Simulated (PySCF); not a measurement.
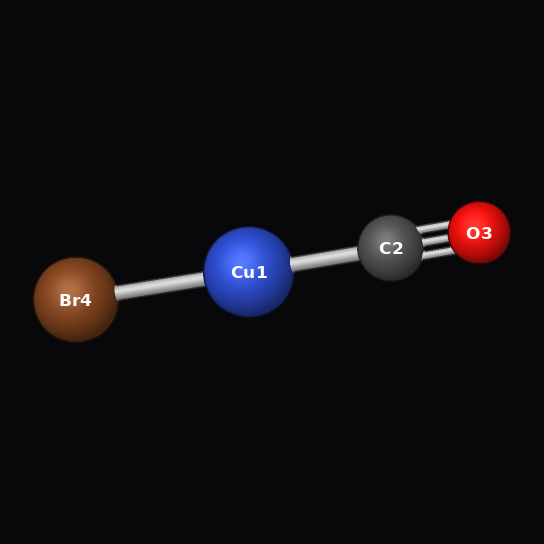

The questions are on IAO charges. The species is neutral and a spin singlet. The computed structure is the end point of a PBE0-D3(BJ)/def2-SVP optimisation. No frequency run is at hand to confirm it as a minimum. Method: PBE0/pcSseg-1 (pcSseg-2 on Cu), gas phase (PySCF 2.14.0).

List the IAO charges.

| atom | value (e) |
| --- | --- |
| Cu1 | 0.66 |
| C2 | 0.14 |
| O3 | −0.15 |
| Br4 | −0.65 |

The PBE0/pcSseg-1 Cu:pcSseg-2 NMR shielding run behind this (4 atoms in its input) took 14 s (wall time) on one thread (processor not recorded).
